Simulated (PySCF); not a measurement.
**C6H9N (SMILES C=CC1=CN(C)C1): density, localisation and related maps**

```xyz
16

C     2.9111    0.2997   -0.5040
C     2.0091   -0.6210   -0.1641
C     0.5985   -0.4263   -0.2407
C    -0.5138   -1.1597   -0.0223
N    -1.4265   -0.2158   -0.5372
C    -2.5279    0.2032    0.3009
C    -0.2790    0.7197   -0.6894
H     2.6146    1.2640   -0.8815
H     3.9680    0.1182   -0.4196
H     2.3254   -1.5859    0.2134
H    -0.7536   -2.1450    0.3329
H    -2.1955    0.5901    1.2730
H    -3.0939    0.9802   -0.2141
H    -3.1820   -0.6518    0.4715
H    -0.1570    1.0698   -1.7142
H    -0.3197    1.5664   -0.0047
```

Geometry: GFN2-xTB, coordinate held.

Method: PySCF 2.14.0, PBE0/pcSseg-1, SCF density, gas phase, non-relativistic.

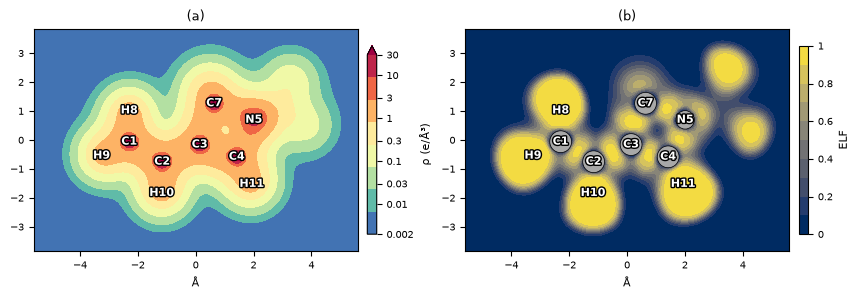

Figure 1. (a) electron density; (b) ELF on the plane of atoms C3, C4 and H11. Grey discs cover the atomic cores in the ELF map.

Read the bonding off the picture.

Answer. Atoms in the plane: C, N and H.
C–C (1.33 Å): the density is about 2.3 e/Å³ at the midpoint; the ELF peaks at about 0.95 between the atoms (a short, multiple covalent bond).
C–N (1.41 Å): ρ is about 2.1 e/Å³ halfway; the ELF peaks at about 0.90 between the atoms, as expected for localised, covalent bonding.
C–H (1.07 Å): ρ is about 2.1 e/Å³ halfway; the ELF climbs to about 1 towards the hydrogen, as it does in any bond to H; an ordinary covalent bond to hydrogen.
C–C (1.43 Å): the density is about 1.9 e/Å³ at the midpoint; the ELF peaks at about 0.95 between the atoms (a covalent bond).
C–N (1.49 Å): the density is about 1.8 e/Å³ at the midpoint; the ELF peaks at about 0.90 between the atoms (a shared electron pair).

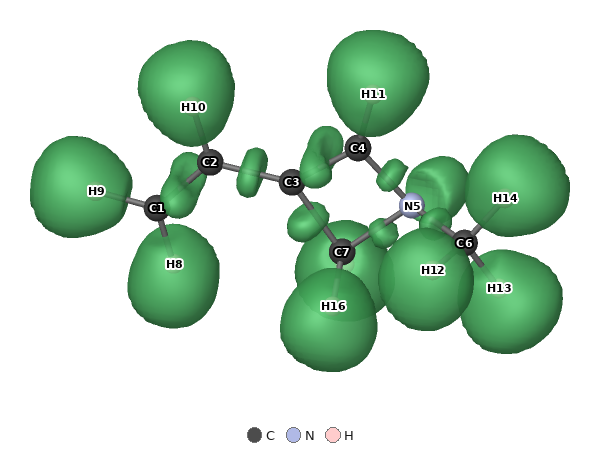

Figure 2. Isosurface of the ELF at 0.85 (green), seen at a tilt. Core shells and regions of very low density are left out.

Where are the electrons localised?

Answer. The ELF exceeds this value in four regions between bonded C–C atoms (shared pairs), three regions between bonded C–N atoms (shared pairs), nine regions around hydrogen nuclei and one lobe on N, pointing away from the bonds (lone pairs).

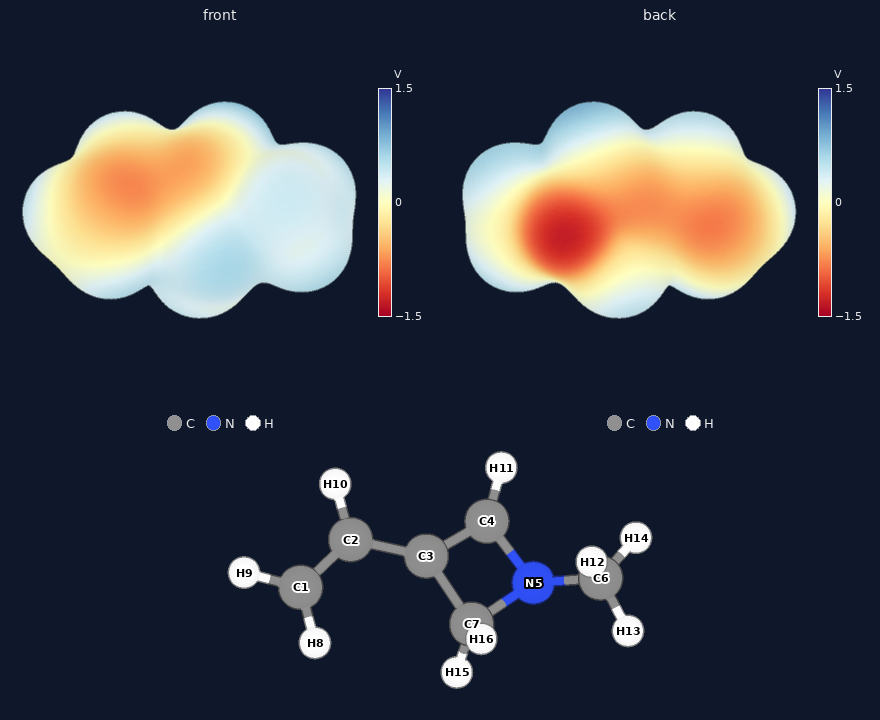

Figure 3. The electrostatic potential painted on the density surface at 0.001 e/bohr³, seen from the front and from behind; red is negative and blue positive. The bare structure is drawn below in the same view.

Where is the surface potential most negative and most positive?

Answer. The most negative region (about −1.3 V) lies over N5, the most positive (about +0.8 V) over H11. N5 is a likely acceptor of a hydrogen bond.

What dipole moment does the calculation give?

Answer. Its dipole moment is 1.24 D.

Run time: the PBE0/pcSseg-1 NMR shielding run behind this (16 atoms in its input) took 24 s of wall time on one thread of Arm Neoverse V1, with a peak memory of 0.73 GiB. The host was shared with other jobs, which can slow a run.
